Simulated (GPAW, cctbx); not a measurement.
# CuCl: does the functional change the density? PBE, LDA, revPBE and r²SCAN

CuCl, cubic, space group F4̄3m (No. 216), a = 5.442 Å. The same cell was run with PBE, LDA, revPBE and r²SCAN in GPAW, and the bars show how far three structure factors of the conventional cell lie from those by PBE. The geometry is the one relaxed with PBE. Core electrons are frozen as in free atoms, for r²SCAN as in those by PBE.

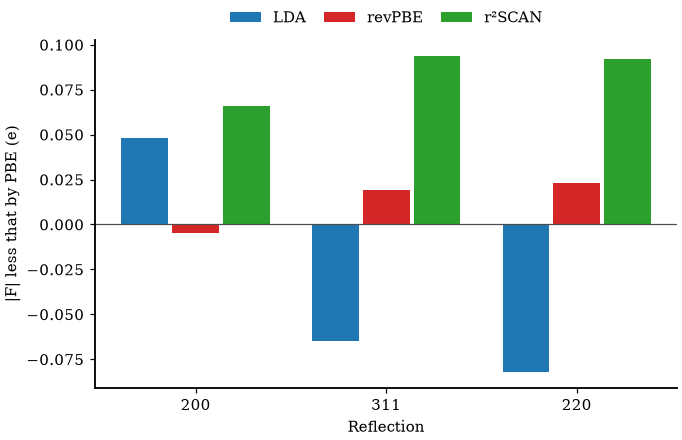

| functional | F(200) (e) | F(311) (e) | F(220) (e) |
| --- | --- | --- | --- |
| PBE | 45.515 | 86.788 | 126.131 |
| LDA | 45.563 | 86.723 | 126.049 |
| revPBE | 45.510 | 86.807 | 126.154 |
| r²SCAN | 45.581 | 86.882 | 126.223 |

The largest difference is 0.094 e, by r²SCAN on 311. For comparison, bonding itself changes |F| of 311 by −0.261 e with PBE, so the functional matters on that scale.

Values given without a source come from calculations.

What the underlying runs cost (CuCl), on shared hosts:

| program | run | level | atoms | k-mesh | cutoff | hardware | runs | wall time |
| --- | --- | --- | --- | --- | --- | --- | --- | --- |
| GPAW | SCF and density | PBE | 2 | 6×6×6 | 450 eV | 4 MPI ranks of Arm Neoverse V1 | 1 | 4.1 s |
| GPAW | SCF and density | LDA | 2 | 6×6×6 | 450 eV | 4 MPI ranks of Arm Neoverse V1 | 1 | 3.8 s |
| cctbx | structure factors | – | – | – | – | 1 thread of Arm Neoverse V1 | 2 | 0.24 s each |
| GPAW | SCF and density | revPBE | 2 | 6×6×6 | 450 eV | 4 MPI ranks of Arm Neoverse V1 | 1 | 4.1 s |
| GPAW | SCF and density | r2SCAN | 2 | 6×6×6 | 450 eV | 4 MPI ranks of Arm Neoverse V1 | 1 | 7.5 s |

Each time is that of one step. Some steps read the files of earlier runs, which need not all be listed here.
